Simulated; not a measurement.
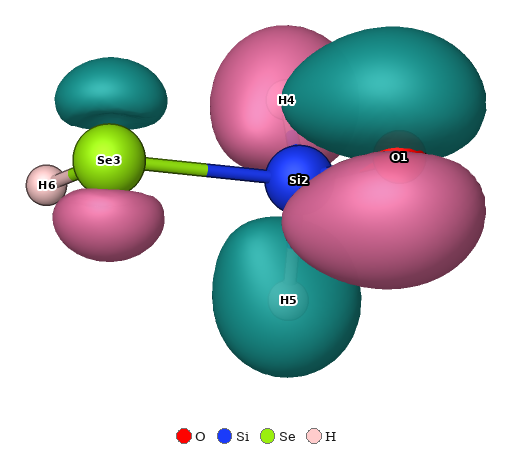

*H3OSeSi (SMILES [O-][SiH2][SeH]) (charge −1). The HOMO at ±0.1 Å⁻³ᐟ² (teal and pink are the two phases), seen from one side.*

The calculation used RKS PBE0/def2-SVP.

```xyz
6

O    -1.1418   -1.4016   -0.3420
Si   -0.4857    0.0129   -0.4332
Se    1.4053    0.2685    1.0455
H     0.1467    0.4554   -1.7514
H    -1.3069    1.2372   -0.0333
H     1.7009    1.6508    0.6235
```

Describe this orbital and give its energy.

Answer. By Hirshfeld shares it lies mainly on O1 (about 60 %), H4 (about 10 %), H5 (about 10 %) and Se3 (about 5 %). Its energy is −1.48 eV.

Time and hardware: the PBE0/def2-SVP relaxation behind this (6 atoms in its input) took 44 s (wall time) on one thread of Arm Neoverse V2. The host was shared, so the time is rough. The program was a development build.
